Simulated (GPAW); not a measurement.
Consider zinc-blende (GaP)1-x(InP)x, x = 0.5.

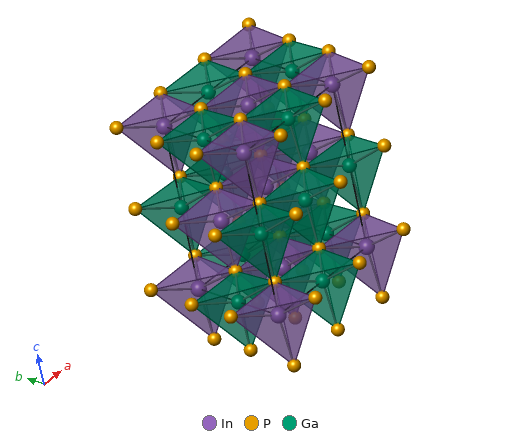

The structure (indium purple, phosphorus orange, gallium teal). Some periodic images of atoms are drawn too.

```xyz
16
Lattice="0.0000 5.6600 5.6600 5.6600 0.0000 5.6600 5.6600 5.6600 0.0000" Properties=species:S:1:pos:R:3 pbc="T T T"
In    0.0102    0.0017    0.0113
P     1.4760    1.4654    1.4725
Ga    2.8390    8.4914    5.6628
P     4.1509    4.2404    1.4203
Ga    8.4999   11.3157    8.5004
P     4.1918    1.3599    4.1986
In    5.6667    2.8326    2.8429
P     7.1846    4.2481    4.2550
Ga    5.6602    2.8321    8.4878
P     1.4125    4.2461    4.1392
Ga    2.8327    5.6498    2.8278
P     4.1980    7.1217    4.1937
In    8.4820    8.4937    5.6610
P     4.2432    4.2438    7.1789
In    5.6578    5.6634    5.6633
P     7.1330    7.0187    7.1391
```

Absorber: atom 4, with 2 Ga at 2.39 Å and 2 In at 2.51 Å (distorted tetrahedral). Method: GPAW, LDA, excited-electron core hole (neutral cell), 16-atom cell with 8.0 Å between holes, 4×4×4 k points, dipole transitions, Gaussian full width 0.9 eV up to 4 eV, rising linearly to 3.5 eV at 25 eV.

Where do the maxima of the P K edge fall?

Main maxima up to 24 eV above the zero (height): 1.7 eV (1.64), 3.9 eV (2.19), 6.6 eV (1.53) and 13.4 eV (1.00). A K edge sees empty p states on the absorber. The total-energy difference is 2147.03 eV. One term is added: -15.84 eV, since the hole is spin-paired here and a spin-polarised one costs that much less in the free atom (computed apart). The photon energy is then 2131.19 eV. The functional leaves an error in such absolute values: in the free atom LDA prices this hole 8.5 eV below PBE (computed apart), and PBE is itself good to a few eV.

The P K spectrum (energy from the bottom of the conduction band, which holds the excited electron; intensity scaled to a mean of 1 over the first 20 eV):

```tsv
E (eV)	isotropic	ε ∥ x	ε ∥ y
-2.0	0.00	0.00	0.00
-0.5	0.00	0.00	0.00
1.0	0.89	0.93	0.86
2.5	1.51	1.58	1.48
4.0	2.16	2.09	2.19
5.5	1.03	1.00	1.05
7.0	1.39	1.41	1.39
8.5	1.04	1.03	1.05
10.0	0.65	0.67	0.65
11.5	0.77	0.77	0.76
13.0	0.98	0.98	0.98
14.5	0.93	0.91	0.93
16.0	0.81	0.80	0.81
17.5	0.69	0.69	0.69
19.0	0.67	0.66	0.67
20.5	0.74	0.72	0.75
22.0	0.76	0.72	0.78
23.5	0.84	0.82	0.85
25.0	0.95	0.99	0.94
26.5	0.94	0.99	0.92
```

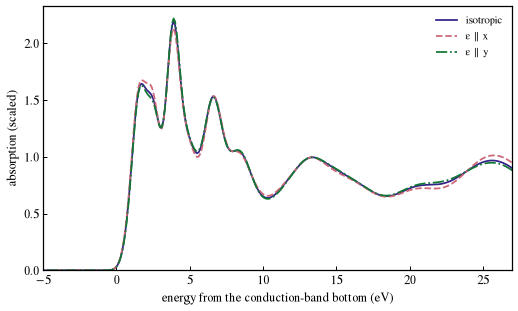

The P K edge.

The mesh is coarse (0.24 Å⁻¹ between points), so small maxima may be mesh ripples.

What the underlying runs cost (GPAW, LDA, InGaP2, 16 atoms, cutoff 400 eV), all on 4 MPI ranks of Arm Neoverse N1, shared host:

| run | k-mesh | spectrum's k-mesh | empty bands | core hole | wall time |
| --- | --- | --- | --- | --- | --- |
| SCF | 4×4×4 | – | – | – | 3.5 min |
| core-level spectrum | 3×3×3 | 4×4×4 | 185 | XCH | 11 min |

[Banner, clock and machine lines of the logs are left out without a mark of their own.]

[Logs are printed without paths, hosts, clocks, repeated set-up lines and the standing remarks that a program may print on its own settings, such as how far it seeks lower states.]

[Hosts, paths, dates, database ids (printed as entryN), source tags and the programs' standing remarks are cut or masked in the printed files.]

[Lists of maxima count a maximum above −3 eV only where it reaches 4 % of the highest in the window and stands out from its surroundings by 2 % of it (1.5 % where it reaches 55 %); shoulders and weaker maxima are passed over, and of the rest the first, up to two pre-edge ones and the few strongest are named.]
